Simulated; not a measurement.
# BH7OSi: what the fields show

```csv
atom,x (Å),y (Å),z (Å)
B,0.0556,0.3471,0.1385
O,-0.3232,-0.3794,1.6182
H,-1.1837,-0.0468,1.9201
H,1.1274,-0.1469,-0.1114
H,-0.8478,-0.0350,-0.5634
Si,0.1032,2.3449,0.4964
H,1.0465,2.7001,1.6162
H,0.5211,3.1674,-0.6784
H,-1.2165,2.9019,0.9570
H,0.3297,-0.0987,2.2795
```

Level of theory: RKS PBE0-D4/6-31G* in the program.

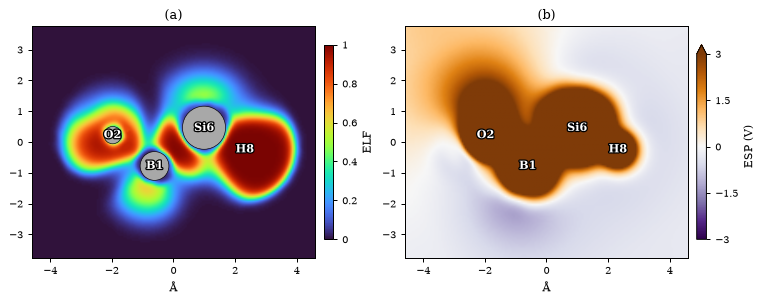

Figure 1. (a) ELF; (b) molecular electrostatic potential on the plane of atoms B1, Si6 and H8. Grey discs cover the atomic cores in the ELF map.

Question: Read the bonding off the picture.

Answer: Atoms in the plane: B, O, Si and H.
B–O (1.69 Å): the ELF peaks at about 0.90 between the atoms, as expected for a polar covalent bond.
Si–B (2.03 Å): the ELF peaks at about 1 between the atoms, as expected for a shared electron pair.
Si–H (1.49 Å): the ELF climbs to about 1 towards the hydrogen, as it does in any bond to H.
The ELF also peaks beside O2, away from the bonds: lone-pair regions.
In this plane, outside the dense part of the molecule, the potential is most negative (−1.3 V) near H4, which lies off the plane.

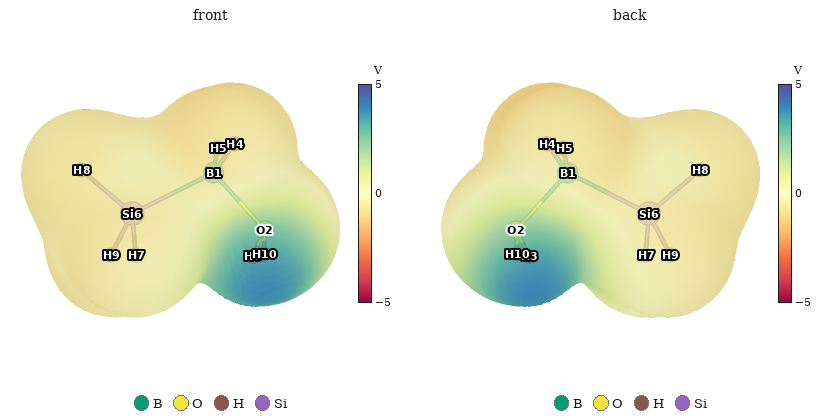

Figure 2. The electrostatic potential painted on the density surface at 0.002 e/bohr³, seen from the front and from behind; red is negative and blue positive.

Question: Which sites attract a positive test charge, and which a negative one?

Answer: A positive charge is drawn to the negative regions and a negative charge to the positive ones. The most negative region (about −1.2 V) lies over H5, the most positive (about +3.9 V) over H3 and H10.

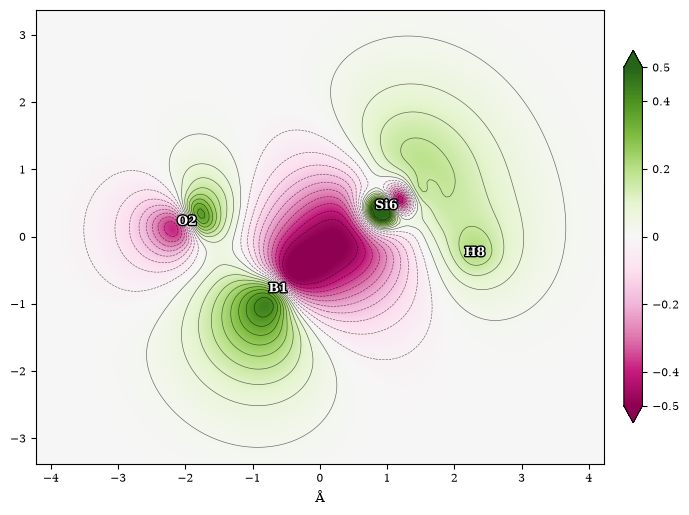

Figure 3. The HOMO on the plane of atoms B1, Si6 and H8 (values in Å⁻³ᐟ²; the overall sign is arbitrary).

Question: Where does this orbital lie, and at what energy?

Answer: Its weight (Hirshfeld) is mainly on Si6 (about 35 %), B1 (about 35 %), H4 (about 5 %) and H5 (about 5 %). Its energy is −7.09 eV.

The PBE0-D4/6-31G* relaxation behind this (10 atoms in its input) took 27 s of wall time on one thread of Arm Neoverse V1, with a peak memory of 0.14 GiB. Command: `dft run input.yaml --threads 1 --pin off --max-ram 2048MiB --backend cpu --events-out ev --progress --plain --runs-dir out`. The host was shared, so the time is rough. The program was a development build.
